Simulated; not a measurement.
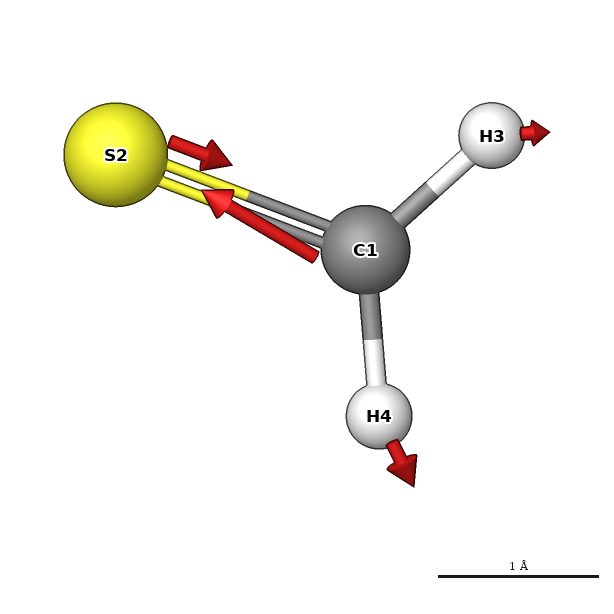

Arrows show the forces on the atoms, 0.2 Å of arrow for 1 eV/Å; forces under a tenth of the largest aren't drawn. Level of theory: PBE-D4/def2-TZVPP.

**On which atom is the force largest, and how large is it?**

On C1: 4.31 eV/Å.

**Along which bond is the force strongest?**

C1–S2, now 1.692 Å: the forces pull its atoms together, so a first step downhill shortens it.

List the force components in the frame of the picture (x right, y up, z towards the viewer), in eV/Å.

```
atom     Fx     Fy     Fz
  C1  −3.59   2.12   1.06
  S2   1.97  −0.76  −0.47
  H3   0.92   0.06  −0.20
  H4   0.70  −1.42  −0.39
```

Run time: the PBE-D4/def2-TZVPP run behind this (4 atoms in its input) took 0.45 s of wall time on 4 threads (processor not recorded). The program was a development build.
